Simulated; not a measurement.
## Geometry relaxation of ZrTiN$_{2}$ (part 1 of 2)

The run: geometry relaxation of ZrTiN$_{2}$ (P-3m1, 4 atoms in the cell). Method and program: DFT, PBE, plane waves, PAW, no spin polarisation (unnamed code).

The structure was made by a generator, so it may or may not be a known phase. Figures and captions count atoms from 1; the log counts them from 0 in places.

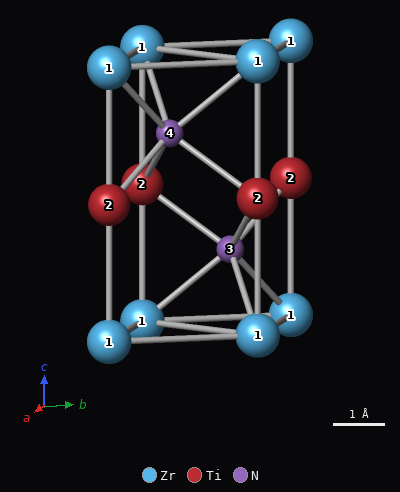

**Figure 1.** The structure as given in the input (ball-and-stick view of the cell of the calculation, seen slightly off an axis; atoms are numbered from 1 in the order of the input). An atom can appear more than once, as a periodic image.

**The input**
```yaml
crystal:
  lattice:
    - [3.0793776136, 0.0, 0.0]
    - [-1.5396888068, 2.6668192412, 0.0]
    - [0.0, 0.0, 5.4675053047]
  atoms:
    - { symbol: Zr, position: [0.0, 0.0, 0.0] }
    - { symbol: Ti, position: [0.0, 0.0, 0.5] }
    - { symbol: "N", position: [0.3333333333, 0.6666666667, 0.2722838308] }
    - { symbol: "N", position: [0.6666666667, 0.3333333333, 0.7277161692] }
basis:
  ecutwfc: 420
kpoints:
  mp_grid: { grid: [18, 18, 8] }
hamiltonian:
  xc: pbe
  pseudopotentials: { kind: paw, source: jth }
scf:
  occupations: { method: methfessel_paxton, width: 0.3 }
output:
  forces: true
  eigenvalues: true
  stress: true
relax:
  adjacent_minimum: "off"
  f_tol: 0.01
  max_steps: 80
  cell: { stress_tol: 0.05 }
```

Run on 1 thread of AMD EPYC (Zen 5), 32 GiB of memory available, shared host.

Command:
```bash
dft run input.yaml --threads 1 --pin off --max-ram 2560MiB --backend cpu --events-out ev --progress --plain --runs-dir out
```

**Output**
```
Warning: basis.ecutwfc = 420 eV is below the records' recommended 1320 eV, and the density's cutoff is lower with it unless basis.ecutrho_ratio is high enough to keep the records' density cutoff: compare with a run at a higher cutoff
Warning: [file] the checks of this Zr dataset prove no rule for summing its radial tables, as where they were carried onto another mesh than they were made on, and Gregory's rule is taken, under which a leading mesh point left out moves its sums only by what lay on the interval it spanned. That does not make them correct, and they differ from Quantum ESPRESSO's on this file; a re-export a fraction of a mesh step off can move them. hamiltonian.pseudopotentials.radial_quadrature: simpson_from_first_knot sums it by `pw.x`'s rule; on a PAW file no value gives `pw.x`'s numbers. What more to know: hamiltonian.pseudopotentials.radial_quadrature, in the input reference
Warning: [file] the checks of this Ti dataset prove no rule for summing its radial tables, as where they were carried onto another mesh than they were made on, and Gregory's rule is taken, under which a leading mesh point left out moves its sums only by what lay on the interval it spanned. That does not make them correct, and they differ from Quantum ESPRESSO's on this file; a re-export a fraction of a mesh step off can move them. hamiltonian.pseudopotentials.radial_quadrature: simpson_from_first_knot sums it by `pw.x`'s rule; on a PAW file no value gives `pw.x`'s numbers. What more to know: hamiltonian.pseudopotentials.radial_quadrature, in the input reference
Warning: [file] the checks of this N dataset prove no rule for summing its radial tables, as where they were carried onto another mesh than they were made on, and Gregory's rule is taken, under which a leading mesh point left out moves its sums only by what lay on the interval it spanned. That does not make them correct, and they differ from Quantum ESPRESSO's on this file; a re-export a fraction of a mesh step off can move them. hamiltonian.pseudopotentials.radial_quadrature: simpson_from_first_knot sums it by `pw.x`'s rule; on a PAW file no value gives `pw.x`'s numbers. What more to know: hamiltonian.pseudopotentials.radial_quadrature, in the input reference
The last accepted step is kept in [file] (removed where the run ends without a failure and the disk answers)
Engine: dft, x86_64-unknown-linux-gnu
Pseudopotentials: kind: paw
Pseudopotential: Zr, paw, valence charge 12, recommended cutoff 990 eV (normal), Zr.paw
Pseudopotential: Ti, paw, valence charge 12, recommended cutoff 1230 eV (normal), Ti.paw
Pseudopotential: N, paw, valence charge 5, recommended cutoff 1320 eV (normal), N.paw
Functional definition: PBE
  parameter kappa = 0.804
  parameter beta = 0.06672455060314922
  exchange = pbe_x(kappa = kappa, mu = beta*pi^2/3)
  correlation = pbe_c(beta = beta)
Crystal: 4 atoms, lattice volume = 44.900 Å³
Basis set: ecut = 420 eV, 871 PW (Γ), exchange–correlation on 48×48×80 points (8 copies of the dense FFT grid, shifted against one another)
Bands: 21, of which v1, the nominal top of the filled ones, is band 17 counted from 1 (16 counted from 0)
Symmetry: 12 space group operations
Space group: P-3m1 (ITA 164), of the structure as read, at distance tolerance 3.6e-5 Å
k-points: 266 of 2592
Non-local potential: Zr, projectors of the file, l = 0: 2, l = 1: 2, l = 2: 2
Non-local potential: Ti, projectors of the file, l = 0: 2, l = 1: 2, l = 2: 2
Non-local potential: N, projectors of the file, l = 0: 2, l = 1: 2
PAW form: soft (Blöchl's): semilocal exchange-correlation on the pseudo side does not see the compensation charge
PAW one-centre angular grid: Zr, 590 points (default); XC on 64 Gauss nodes
PAW one-centre angular grid: Ti, 590 points (default); XC on 64 Gauss nodes
PAW one-centre angular grid: N, 110 points (default); XC on 64 Gauss nodes
Initial density: superposition of atomic densities (chi_scale 0.1, normalization cell, long waves kept (reshape's long-wave potential 0.06 eV rms))
Initial wavefunctions: pseudopotential atomic-orbital guess
Functional: x = pbe(κ = 0.804, μ = 0.2195149727645171), c = pbe(β = 0.06672455060314922)
SCF iter   1: F=—  HF=-7454.572231 eV  |F-HF|=—  |Δ(HF+E_count)|=         —  Δρ=1.39e-1  dr2=1.64e1  ethr=3.10e-3  ⟨swp⟩=5.1  Hψ=28654  notcnv=0
preconditioner: auto → Kerker (q_TF=auto, 2.605 Å⁻¹)  [metal: Δε(μ)=0.028 eV  Ē_g=9.576 eV  σ=0.300 eV  W_gap=0.08  n_scr=10 (ndim 8)  ℏωp=23.5 eV  f_vac=0.000  D(μ)=0.97/eV (n_scr^D=2)]
SCF iter   2: F=—  HF=-7451.700005 eV  |F-HF|=—  |Δ(HF+E_count)|=    2.87e0  S|Δr|=    0.00e0  Δρ=4.83e-2  dr2=5.11e-1  ethr=3.10e-3  ⟨swp⟩=6.3  Hψ=50869  notcnv=0
automatic band count: the SCF goes on with 25 bands, as 21 were too few: the levels above may hold too much charge
SCF iter   3: F=—  HF=-7451.606366 eV  |F-HF|=—  |Δ(HF+E_count)|=   9.36e-2  S|Δr|=    0.00e0  Δρ=2.71e-2  dr2=2.11e-1  ethr=1.50e-3  ⟨swp⟩=2.0  Hψ=10084  notcnv=0  defer=23
SCF iter   4: F=—  HF=-7451.571077 eV  |F-HF|=—  |Δ(HF+E_count)|=   3.53e-2  S|Δr|=    0.00e0  Δρ=9.28e-3  dr2=2.62e-2  ethr=6.21e-4  ⟨swp⟩=1.4  Hψ=6960  notcnv=0  defer=23
SCF iter   5: F=—  HF=-7451.567063 eV  |F-HF|=—  |Δ(HF+E_count)|=   4.01e-3  S|Δr|=    0.00e0  Δρ=2.37e-3  dr2=5.61e-3  ethr=7.69e-5  ⟨swp⟩=2.1  Hψ=10603  notcnv=0  defer=23
SCF iter   6: F=—  HF=-7451.566599 eV  |F-HF|=—  |Δ(HF+E_count)|=   4.64e-4  S|Δr|=    0.00e0  Δρ=8.86e-4  dr2=9.51e-4  ethr=1.65e-5  ⟨swp⟩=1.0  Hψ=6365  notcnv=0  defer=26
SCF iter   7: F=—  HF=-7451.566515 eV  |F-HF|=—  |Δ(HF+E_count)|=   8.49e-5  S|Δr|=    0.00e0  Δρ=1.50e-4  dr2=1.19e-5  ethr=2.80e-6  ⟨swp⟩=1.2  Hψ=6402  notcnv=0  defer=26
SCF iter   8: F=—  HF=-7451.565244 eV  |F-HF|=—  |Δ(HF+E_count)|=   1.27e-3  S|Δr|=    0.00e0  Δρ=8.10e-5  dr2=5.20e-6  ethr=3.50e-8  ⟨swp⟩=2.6  Hψ=10574  notcnv=0  defer=309
SCF iter   9: F=—  HF=-7451.565243 eV  |F-HF|=—  |Δ(HF+E_count)|=   4.22e-7  S|Δr|=    0.00e0  Δρ=2.77e-5  dr2=6.53e-7  ethr=1.53e-8  ⟨swp⟩=1.0  Hψ=6338  notcnv=0  defer=309
SCF iter  10: F=-7451.565243 eV  HF=-7451.565243 eV  |F-HF|=1.55e-8  |Δ(HF+E_count)|=   5.92e-8  S|Δr|=    0.00e0  Δρ=6.09e-6  dr2=2.01e-8  ethr=2.94e-10  ⟨swp⟩=10.2  Hψ=29442  notcnv=0
SCF 1 converged in 10 iterations: F = -7451.565243 eV  dr2 = 2.01e-8
  greatest PAW one-centre occupation: 0.996 electrons in one spin orbital (limit 2), on the Ti atom at site 1 (counted from 0), in its partial waves of l = 0
relax step   1: F+E_penalty+E_count = -7451.56524337 eV  Δ(F+E_penalty+E_count) = +0.000e0 eV  max|allowed force component| = 9.859e-2 eV/Å  Δτ_max = 0.0000 Å  P = +0.741 GPa  Ω = 44.900 Å³  (10 SCF iters, dr2 threshold 1.00e-7 eV, accepted)
Crystal: 4 atoms, lattice volume = 45.036 Å³
Bands: 25, of which v1, the nominal top of the filled ones, is band 17 counted from 1 (16 counted from 0)
Initial density: handed on by an earlier stage of this run
Initial wavefunctions: those handed on with the density
iter 1 solved again at ethr=6.18e-6 eV; its pass at ethr=3.10e-3 eV (dr2=2.10e-3 eV) is discarded
SCF iter   1: F=—  HF=-7451.553658 eV  |F-HF|=—  |Δ(HF+E_count)|=         —  Δρ=1.60e-3  dr2=2.12e-3  ethr=6.18e-6  ⟨swp⟩=1.0  Hψ=30247  notcnv=0
preconditioner: auto → Kerker (q_TF=auto, 2.603 Å⁻¹)  [metal: Δε(μ)=0.010 eV  Ē_g=9.252 eV  σ=0.300 eV  W_gap=0.03  n_scr=10 (ndim 8)  ℏωp=23.5 eV  f_vac=0.000  D(μ)=1.67/eV (n_scr^D=10)]
SCF iter   2: F=—  HF=-7451.553517 eV  |F-HF|=—  |Δ(HF+E_count)|=   1.40e-4  S|Δr|=    0.00e0  Δρ=8.05e-4  dr2=6.38e-4  ethr=6.18e-6  ⟨swp⟩=1.0  Hψ=6650  notcnv=0
SCF iter   3: F=—  HF=-7451.553460 eV  |F-HF|=—  |Δ(HF+E_count)|=   5.76e-5  S|Δr|=    0.00e0  Δρ=9.01e-5  dr2=6.33e-6  ethr=1.88e-6  ⟨swp⟩=1.0  Hψ=6650  notcnv=0
SCF iter   4: F=—  HF=-7451.552019 eV  |F-HF|=—  |Δ(HF+E_count)|=   1.44e-3  S|Δr|=    0.00e0  Δρ=4.54e-5  dr2=5.83e-7  ethr=1.18e-9  ⟨swp⟩=8.1  Hψ=34333  notcnv=0
SCF iter   5: F=-7451.552019 eV  HF=-7451.552019 eV  |F-HF|=3.16e-9  |Δ(HF+E_count)|=   9.89e-8  S|Δr|=    0.00e0  Δρ=5.75e-6  dr2=9.85e-9  ethr=1.18e-9  ⟨swp⟩=4.5  Hψ=20714  notcnv=0
SCF 2 converged in 5 iterations: F = -7451.552019 eV  dr2 = 9.85e-9
relax step   2: F+E_penalty+E_count = -7451.55201885 eV  Δ(F+E_penalty+E_count) = +1.322e-2 eV  max|allowed force component| = 5.302e-2 eV/Å  Δτ_max = 0.0043 Å  P = -0.033 GPa  Ω = 45.036 Å³  energy of the carried Pulay correction = -1.417e-2 eV  (5 SCF iters, dr2 threshold 4.00e-7 eV, accepted)
Crystal: 4 atoms, lattice volume = 45.001 Å³
iter 1 solved again at ethr=1.44e-6 eV; its pass at ethr=3.10e-3 eV (dr2=4.91e-4 eV) is discarded
SCF iter   1: F=—  HF=-7451.557383 eV  |F-HF|=—  |Δ(HF+E_count)|=         —  Δρ=1.02e-3  dr2=4.80e-4  ethr=1.44e-6  ⟨swp⟩=1.4  Hψ=30741  notcnv=0
preconditioner: auto → Kerker (q_TF=auto, 2.604 Å⁻¹)  [metal: Δε(μ)=0.011 eV  Ē_g=9.265 eV  σ=0.300 eV  W_gap=0.03  n_scr=10 (ndim 8)  ℏωp=23.5 eV  f_vac=0.000  D(μ)=1.68/eV (n_scr^D=10)]
SCF iter   2: F=—  HF=-7451.557383 eV  |F-HF|=—  |Δ(HF+E_count)|=   3.64e-8  S|Δr|=    0.00e0  Δρ=5.43e-4  dr2=1.42e-4  ethr=1.41e-6  ⟨swp⟩=1.0  Hψ=6650  notcnv=0
SCF iter   3: F=—  HF=-7451.555790 eV  |F-HF|=—  |Δ(HF+E_count)|=   1.59e-3  S|Δr|=    0.00e0  Δρ=6.33e-5  dr2=1.78e-6  ethr=4.17e-7  ⟨swp⟩=1.0  Hψ=6651  notcnv=0
SCF iter   4: F=-7451.555791 eV  HF=-7451.555791 eV  |F-HF|=1.06e-8  |Δ(HF+E_count)|=   4.93e-7  S|Δr|=    0.00e0  Δρ=2.02e-5  dr2=7.03e-8  ethr=5.17e-10  ⟨swp⟩=7.8  Hψ=32019  notcnv=0
SCF 3 converged in 4 iterations: F = -7451.555791 eV  dr2 = 7.03e-8
relax step   3: F+E_penalty+E_count = -7451.55579093 eV  Δ(F+E_penalty+E_count) = -3.772e-3 eV  max|allowed force component| = 3.793e-2 eV/Å  Δτ_max = 0.0065 Å  P = +0.272 GPa  Ω = 45.001 Å³  energy of the carried Pulay correction = -1.046e-2 eV  (4 SCF iters, dr2 threshold 1.76e-7 eV, accepted)
Crystal: 4 atoms, lattice volume = 45.040 Å³
iter 1 solved again at ethr=1.18e-7 eV; its pass at ethr=3.10e-3 eV (dr2=4.00e-5 eV) is discarded
SCF iter   1: F=—  HF=-7451.553445 eV  |F-HF|=—  |Δ(HF+E_count)|=         —  Δρ=3.81e-4  dr2=3.75e-5  ethr=1.18e-7  ⟨swp⟩=2.0  Hψ=35584  notcnv=0
preconditioner: auto → Kerker (q_TF=auto, 2.603 Å⁻¹)  [metal: Δε(μ)=0.010 eV  Ē_g=9.259 eV  σ=0.300 eV  W_gap=0.03  n_scr=10 (ndim 8)  ℏωp=23.5 eV  f_vac=0.000  D(μ)=1.67/eV (n_scr^D=10)]
SCF iter   2: F=—  HF=-7451.551888 eV  |F-HF|=—  |Δ(HF+E_count)|=   1.56e-3  S|Δr|=    0.00e0  Δρ=1.76e-4  dr2=5.53e-6  ethr=1.10e-7  ⟨swp⟩=2.0  Hψ=8768  notcnv=0
SCF iter   3: F=—  HF=-7451.551889 eV  |F-HF|=—  |Δ(HF+E_count)|=   1.31e-6  S|Δr|=    0.00e0  Δρ=4.34e-5  dr2=4.04e-7  ethr=1.63e-8  ⟨swp⟩=2.0  Hψ=8373  notcnv=0
SCF iter   4: F=-7451.551889 eV  HF=-7451.551889 eV  |F-HF|=3.36e-9  |Δ(HF+E_count)|=   6.69e-8  S|Δr|=    0.00e0  Δρ=6.79e-6  dr2=7.97e-9  ethr=1.15e-9  ⟨swp⟩=6.0  Hψ=27535  notcnv=0
SCF 4 converged in 4 iterations: F = -7451.551889 eV  dr2 = 7.97e-9
relax step   4: F+E_penalty+E_count = -7451.55188889 eV  Δ(F+E_penalty+E_count) = +3.902e-3 eV  max|allowed force component| = 2.773e-4 eV/Å  Δτ_max = 0.0024 Å  P = +0.013 GPa  Ω = 45.040 Å³  energy of the carried Pulay correction = -1.452e-2 eV  (4 SCF iters, dr2 threshold 3.92e-7 eV, accepted)
Crystal: 4 atoms, lattice volume = 45.041 Å³
iter 1 solved again at ethr=4.86e-9 eV; its pass at ethr=3.10e-3 eV (dr2=1.65e-6 eV) is discarded
SCF iter   1: F=—  HF=-7451.553291 eV  |F-HF|=—  |Δ(HF+E_count)|=         —  Δρ=5.44e-5  dr2=1.51e-6  ethr=4.86e-9  ⟨swp⟩=2.0  Hψ=35589  notcnv=0
SCF iter   2: F=—  HF=-7451.551741 eV  |F-HF|=—  |Δ(HF+E_count)|=   1.55e-3  S|Δr|=    0.00e0  Δρ=3.73e-5  dr2=8.15e-7  ethr=4.44e-9  ⟨swp⟩=2.0  Hψ=11219  notcnv=0
SCF iter   3: F=—  HF=-7451.551741 eV  |F-HF|=—  |Δ(HF+E_count)|=   8.00e-8  S|Δr|=    0.00e0  Δρ=1.89e-5  dr2=2.35e-7  ethr=2.40e-9  ⟨swp⟩=1.0  Hψ=6650  notcnv=0
SCF iter   4: F=-7451.551741 eV  HF=-7451.551741 eV  |F-HF|=8.37e-10  |Δ(HF+E_count)|=   3.09e-8  S|Δr|=    0.00e0  Δρ=2.70e-6  dr2=2.27e-9  ethr=2.40e-11  ⟨swp⟩=4.6  Hψ=26910  notcnv=0
SCF 5 converged in 4 iterations: F = -7451.551741 eV  dr2 = 2.27e-9
relax step   5: F+E_penalty+E_count = -7451.55174137 eV  Δ(F+E_penalty+E_count) = +1.475e-4 eV  max|allowed force component| = 2.393e-4 eV/Å  Δτ_max = 0.0001 Å  P = -0.003 GPa  Ω = 45.041 Å³  energy of the carried Pulay correction = -1.466e-2 eV  (4 SCF iters, dr2 threshold 8.16e-9 eV, accepted)
Initial wavefunctions: pseudopotential atomic-orbital guess (no wavefunctions were taken with the density)
iter 1 solved again at ethr=1.61e-7 eV; its pass at ethr=3.10e-3 eV (dr2=5.46e-5 eV) is discarded
SCF iter   1: F=—  HF=-7451.568012 eV  |F-HF|=—  |Δ(HF+E_count)|=         —  Δρ=2.10e-4  dr2=9.73e-6  ethr=1.61e-7  ⟨swp⟩=4.0  Hψ=56170  notcnv=0
preconditioner: auto → Kerker (q_TF=auto, 2.603 Å⁻¹)  [metal: Δε(μ)=0.010 eV  Ē_g=9.260 eV  σ=0.300 eV  W_gap=0.03  n_scr=10 (ndim 8)  ℏωp=23.5 eV  f_vac=0.000  D(μ)=1.67/eV (n_scr^D=10)]
SCF iter   2: F=—  HF=-7451.566467 eV  |F-HF|=—  |Δ(HF+E_count)|=   1.54e-3  S|Δr|=    0.00e0  Δρ=1.13e-4  dr2=2.69e-6  ethr=2.86e-8  ⟨swp⟩=2.0  Hψ=9848  notcnv=0
SCF iter   3: F=—  HF=-7451.566468 eV  |F-HF|=—  |Δ(HF+E_count)|=   1.31e-6  S|Δr|=    0.00e0  Δρ=2.05e-5  dr2=1.53e-7  ethr=7.90e-9  ⟨swp⟩=2.0  Hψ=8847  notcnv=0
SCF iter   4: F=—  HF=-7451.566468 eV  |F-HF|=—  |Δ(HF+E_count)|=   2.89e-8  S|Δr|=    0.00e0  Δρ=6.94e-6  dr2=9.98e-9  ethr=4.51e-10  ⟨swp⟩=2.1  Hψ=8169  notcnv=0
SCF iter   5: F=—  HF=-7451.566468 eV  |F-HF|=—  |Δ(HF+E_count)|=   1.59e-9  S|Δr|=    0.00e0  Δρ=7.76e-7  dr2=2.20e-10  ethr=2.94e-11  ⟨swp⟩=2.2  Hψ=8441  notcnv=0
SCF iter   6: F=-7451.566468 eV  HF=-7451.566468 eV  |F-HF|=3.64e-12  |Δ(HF+E_count)|=  1.82e-11  S|Δr|=    0.00e0  Δρ=1.98e-7  dr2=2.13e-11  ethr=1.00e-12  ⟨swp⟩=6.5  Hψ=29782  notcnv=0
SCF 6 converged in 6 iterations: F = -7451.566468 eV  dr2 = 2.13e-11
relax step   6: F+E_penalty+E_count = -7451.56646800 eV  Δ(F+E_penalty+E_count) = -1.473e-2 eV  max|allowed force component| = 5.597e-4 eV/Å  Δτ_max = 0.0000 Å  P = +0.144 GPa  Ω = 45.041 Å³  stress off target by 3.81e-1 GPa  SCF on the basis re-selected at this cell (its energy is not comparable with the rows above)  (6 SCF iters)
basis re-selected at this cell: Δ(F+E_penalty+E_count) = -1.473e-2 eV, ΔP = +0.147 GPa vs the last step (what re-selecting the basis moved, of the pressure what is left beyond the Pulay correction that the steps carried, after the strain that the cell walked since its last selection, with what the two solves' SCF thresholds leave and, on support functions, any second-order correction that the steps lacked; it is no measure of the basis error at this ecutwfc). This SCF's stress stands 3.81e-1 GPa from its target on what of the cell is left free (relax.cell.stress_tol is 5.00e-2 GPa) and its largest allowed force component is 5.60e-4 eV/Å (relax.f_tol is 1.00e-2 eV/Å): not within both, so this SCF does not close the relaxation
Crystal: 4 atoms, lattice volume = 45.075 Å³
iter 1 solved again at ethr=8.66e-7 eV; its pass at ethr=3.10e-3 eV (dr2=2.94e-4 eV) is discarded
SCF iter   1: F=—  HF=-7451.564568 eV  |F-HF|=—  |Δ(HF+E_count)|=         —  Δρ=5.86e-4  dr2=3.15e-4  ethr=8.66e-7  ⟨swp⟩=2.0  Hψ=35626  notcnv=0
preconditioner: auto → Kerker (q_TF=auto, 2.603 Å⁻¹)  [metal: Δε(μ)=0.010 eV  Ē_g=9.254 eV  σ=0.300 eV  W_gap=0.03  n_scr=10 (ndim 8)  ℏωp=23.5 eV  f_vac=0.000  D(μ)=1.66/eV (n_scr^D=10)]
SCF iter   2: F=—  HF=-7451.562928 eV  |F-HF|=—  |Δ(HF+E_count)|=   1.64e-3  S|Δr|=    0.00e0  Δρ=2.76e-4  dr2=8.51e-5  ethr=8.66e-7  ⟨swp⟩=1.0  Hψ=6650  notcnv=0
SCF iter   3: F=—  HF=-7451.562918 eV  |F-HF|=—  |Δ(HF+E_count)|=   9.96e-6  S|Δr|=    0.00e0  Δρ=6.36e-5  dr2=2.51e-6  ethr=2.50e-7  ⟨swp⟩=1.0  Hψ=6650  notcnv=0
SCF iter   4: F=-7451.562918 eV  HF=-7451.562918 eV  |F-HF|=4.90e-8  |Δ(HF+E_count)|=   3.99e-7  S|Δr|=    0.00e0  Δρ=1.59e-5  dr2=1.12e-7  ethr=1.07e-9  ⟨swp⟩=6.2  Hψ=29045  notcnv=0
SCF 7 converged in 4 iterations: F = -7451.562918 eV  dr2 = 1.12e-7
relax step   7: F+E_penalty+E_count = -7451.56291791 eV  Δ(F+E_penalty+E_count) = +3.550e-3 eV  max|allowed force component| = 5.791e-5 eV/Å  Δτ_max = 0.0007 Å  P = +0.016 GPa  Ω = 45.075 Å³  energy of the carried Pulay correction = -3.692e-3 eV  (4 SCF iters, dr2 threshold 3.63e-7 eV, accepted)
iter 1 solved again at ethr=2.23e-7 eV; its pass at ethr=3.10e-3 eV (dr2=7.57e-5 eV) is discarded
```

Time and hardware: the unnamed-code run behind this (4 atoms in its input) took 47 s of wall time on one thread of AMD EPYC 9R45 (Zen 5). The machine was shared, so the time is rough. The unnamed code was a development build.
